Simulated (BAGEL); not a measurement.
**CHClF2O (SMILES OC(F)(F)Cl) at HF/3-21G (density fitting with qzvpp-jkfit)**

Aim: the vertical singlet–triplet gap of CHClF2O at HF/3-21G (density fitting with qzvpp-jkfit), from 2 runs. 

Program for the calculation: BAGEL 1.2.2.

1 further run of the same task is left out (set aside as unsound or not needed). Runs told in other sessions of the task aren't counted.

## 1. Starting point

CHClF2O has 6 atoms, charge 0, and is taken as a singlet. SMILES: `OC(F)(F)Cl`. The coordinates come from a PBE0-D4/def2-TZVP relaxation. This is one conformer, not always the lowest.

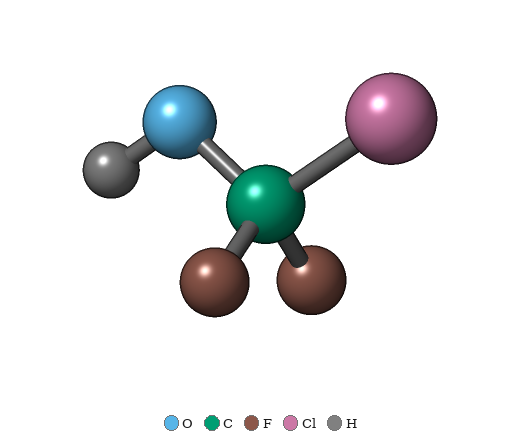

The structure, seen from a chosen angle (oxygen blue, carbon teal, fluorine brown, chlorine pink, hydrogen grey).

## 2. The energy at HF/3-21G (density fitting with qzvpp-jkfit)

The input, job.json:

```json
{ "bagel": [

{
  "title": "molecule",
  "basis": "3-21g",
  "df_basis": "qzvpp-jkfit",
  "angstrom": "true",
  "geometry": [
    { "atom": "O", "xyz": [       0.108700,       0.330700,       1.041300 ] },
    { "atom": "C", "xyz": [       0.025500,       0.014400,      -0.260600 ] },
    { "atom": "F", "xyz": [      -1.234500,      -0.290400,      -0.615400 ] },
    { "atom": "F", "xyz": [       0.761100,      -1.071500,      -0.553600 ] },
    { "atom": "Cl", "xyz": [       0.588100,       1.375700,      -1.215700 ] },
    { "atom": "H", "xyz": [      -0.206800,      -0.422900,       1.557800 ] }
  ]
},

{
  "title": "hf"
},

{
  "title": "print",
  "file": "orbitals.molden",
  "orbitals": "true"
}

]}
```

Run with:

```sh
BAGEL_NUM_THREADS=1 BAGEL job.json > job.out
```

The log of the run:

```text
* using 1 threads per process

  ===============================================================
  ===============================================================

  *** Geometry ***

  { "atom" : "O", "xyz" : [      0.205413,      0.624932,      1.967772 ] },
  { "atom" : "C", "xyz" : [      0.048188,      0.027212,     -0.492463 ] },
  { "atom" : "F", "xyz" : [     -2.332867,     -0.548776,     -1.162937 ] },
  { "atom" : "F", "xyz" : [      1.438271,     -2.024842,     -1.046152 ] },
  { "atom" : "Cl", "xyz" : [      1.111348,      2.599696,     -2.297340 ] },
  { "atom" : "H", "xyz" : [     -0.390795,     -0.799165,      2.943815 ] },

  Number of auxiliary basis functions:      452

  Since a DF basis is specified, we compute 2- and 3-index integrals:
    o Being stored without compression. Storage requirement is 0.009 GB

  Number of basis functions:       51
  Number of electrons      :       50

    * METHOD: MOLECULE                             0.13

  *** RHF ***

  === Nuclear Repulsion ===
   251.2856728570

      * DIIS with orbital gradients will be used.

  === RHF iteration (3-21g) ===
      0       -767.54082964          0.03333764           0.04
      1       -767.70337948          0.01959505           0.04
      2       -767.76645169          0.00129258           0.04
      3       -767.76733013          0.00029093           0.04
      4       -767.76736663          0.00011691           0.03
      5       -767.76737107          0.00002209           0.03
      6       -767.76737128          0.00000563           0.03
      7       -767.76737130          0.00000188           0.03
      8       -767.76737130          0.00000071           0.03
      9       -767.76737130          0.00000028           0.03
     10       -767.76737130          0.00000007           0.03
     11       -767.76737130          0.00000003           0.03
     12       -767.76737130          0.00000001           0.03
    * SCF iteration converged.

    * Permanent dipole moment:
           (    0.215704,     0.488608,    -0.667131) a.u.

    * METHOD: HF                                   0.55

    * METHOD: PRINT                                0.01

  ===============================================================
```

Run time: 0.83 s. Hardware: 1 thread of Arm Neoverse V2, shared host.

## 3. The triplet at the same level

The input, input.json:

```json
{ "bagel": [

{
  "title": "molecule",
  "basis": "3-21g",
  "df_basis": "qzvpp-jkfit",
  "angstrom": true,
  "geometry": [
    { "atom": "O", "xyz": [    0.108700,    0.330700,    1.041300 ] },
    { "atom": "C", "xyz": [    0.025500,    0.014400,   -0.260600 ] },
    { "atom": "F", "xyz": [   -1.234500,   -0.290400,   -0.615400 ] },
    { "atom": "F", "xyz": [    0.761100,   -1.071500,   -0.553600 ] },
    { "atom": "Cl", "xyz": [    0.588100,    1.375700,   -1.215700 ] },
    { "atom": "H", "xyz": [   -0.206800,   -0.422900,    1.557800 ] }
  ]
},
{ "title": "uhf", "nopen": 2 },
{ "title": "print", "file": "orbitals.molden", "orbitals": true }

]}
```

Run with:

```sh
BAGEL_NUM_THREADS=1 BAGEL input.json > input.out
```

The log of the run:

```text
* using 1 threads per process

  ===============================================================
  ===============================================================

  *** Geometry ***

  { "atom" : "O", "xyz" : [      0.205413,      0.624932,      1.967772 ] },
  { "atom" : "C", "xyz" : [      0.048188,      0.027212,     -0.492463 ] },
  { "atom" : "F", "xyz" : [     -2.332867,     -0.548776,     -1.162937 ] },
  { "atom" : "F", "xyz" : [      1.438271,     -2.024842,     -1.046152 ] },
  { "atom" : "Cl", "xyz" : [      1.111348,      2.599696,     -2.297340 ] },
  { "atom" : "H", "xyz" : [     -0.390795,     -0.799165,      2.943815 ] },

  Number of auxiliary basis functions:      452

  Since a DF basis is specified, we compute 2- and 3-index integrals:
    o Being stored without compression. Storage requirement is 0.009 GB

  Number of basis functions:       51
  Number of electrons      :       50

    * METHOD: MOLECULE                             0.12

  *** Open-shell HF ***

  === Nuclear Repulsion ===
   251.2856728570

      * DIIS with orbital gradients will be used.

  === UHF iteration (3-21g) ===
      0       -767.26339622          0.05929145           0.06
      1       -767.42656691          0.03646850           0.06
      2       -767.47651808          0.01966506           0.06
      3       -767.49510161          0.00178401           0.06
      4       -767.49736821          0.00048655           0.06
      5       -767.49761486          0.00019024           0.06
      6       -767.49767373          0.00009529           0.06
      7       -767.49768557          0.00007142           0.06
      8       -767.49769132          0.00005680           0.06
      9       -767.49769578          0.00003918           0.06
[... 31 lines of this table left out ...]
     41       -767.49780082          0.00000002           0.07
     42       -767.49780082          0.00000002           0.06
     43       -767.49780082          0.00000001           0.06
     44       -767.49780082          0.00000001           0.06
    * SCF iteration converged.

    * S^2 (UHF) is 2.0061

    * Permanent dipole moment:
           (   -0.034705,    -0.113671,    -0.200989) a.u.

    * METHOD: UHF                                  2.82

    * METHOD: PRINT                                0.01

  ===============================================================
```

It took 3.3 s on 1 thread of Arm Neoverse V2, shared host.

## 4. Summary of results

Level: HF/3-21G (density fitting with qzvpp-jkfit).

| quantity | value |
| --- | --- |
| singlet: total energy | -767.76737 Eh |
| singlet: dipole moment | 2.17 D |
| singlet: HOMO energy | -13.39 eV |
| singlet: LUMO energy | 4.92 eV |
| singlet: HOMO–LUMO gap | 18.31 eV |
| triplet: total energy | -767.49780 Eh |
| triplet: dipole moment | 0.59 D |
| triplet: ⟨S²⟩ | 2.006 |
| vertical energy of the triplet above the singlet | 7.335 eV |

At this shape the triplet lies 7.34 eV (708 kJ/mol) above the singlet.
